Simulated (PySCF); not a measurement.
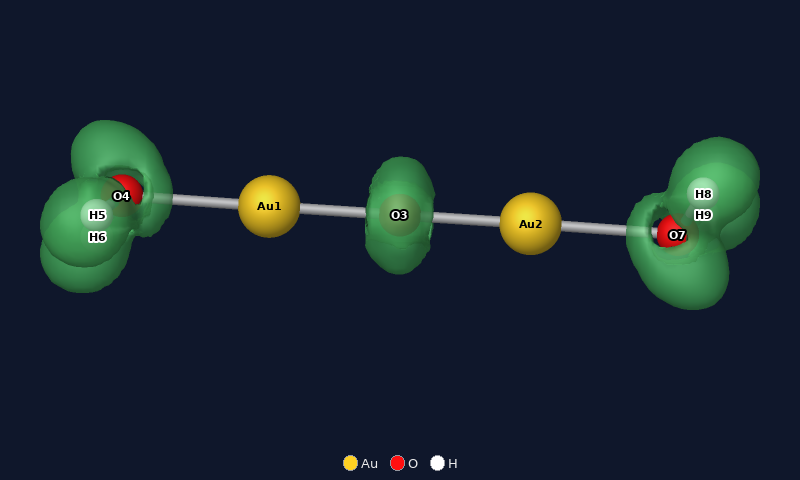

Figure 1: Au$_{2}$H$_{4}$O$_{3}$. Isosurface of the electron localisation function at 0.8 (green), seen from one side. Core shells and regions of very low density are left out.

Core potentials replace the inner electrons of Au.

Theory: RKS B3LYP, Au def2-SVP with ECP60, O def2-SVP, H def2-SVP; non-relativistic Hamiltonian with scalar-relativistic core potentials where named; density fitting (PySCF 2.14.0).

Input

```
mol = gto.M(atom='''
Au     0.00000     0.06673     1.91840
Au     0.00000    -0.06673    -1.91840
O      0.00000    -0.00000    -0.00000
O      0.00000     0.15731     4.07935
H      0.77372    -0.30599     4.43481
H     -0.77372    -0.30599     4.43481
O     -0.00000    -0.15731    -4.07935
H      0.77372     0.30599    -4.43481
H     -0.77372     0.30599    -4.43481''',
    basis={'Au': 'def2-SVP', 'O': 'def2-SVP', 'H': 'def2-SVP'},
    ecp={'Au': 'def2-SVP'},
    charge=0, spin=0)
mf = dft.RKS(mol, xc='B3LYP')
mf.grids.atom_grid = (75, 302)  # f atoms: at least (60, 302), unpruned
mf = mf.density_fit()  # Au def2-universal-JKFIT, O def2-universal-JKFIT, H def2-universal-JKFIT
mf.conv_tol = 1e-09; mf.max_cycle = 55
mf.kernel(dm0)
```

Command:

```sh
OMP_NUM_THREADS=2 python run.py
```

Q: Describe the localisation domains.

A: At this value the surface marks out one region wrapped around O (its valence shell) and two joined regions spread over several atoms (H, O), in which their bonds and any lone pairs are merged.

Values along some short contacts:
Au–O (1.92 Å): the ELF peaks at about 0.75 in the valence shell of O, 0.6 Å from its nucleus, and drops to about 0.20 between the two atoms. O–H (0.97 Å): the ELF climbs to about 1 towards the hydrogen, as it does in any bond to H: a covalent bond by its length.

Timing: the PySCF run behind this (9 atoms in its input) took 21 s on 2 threads of Arm Neoverse V2. The host was shared, so the time is rough.
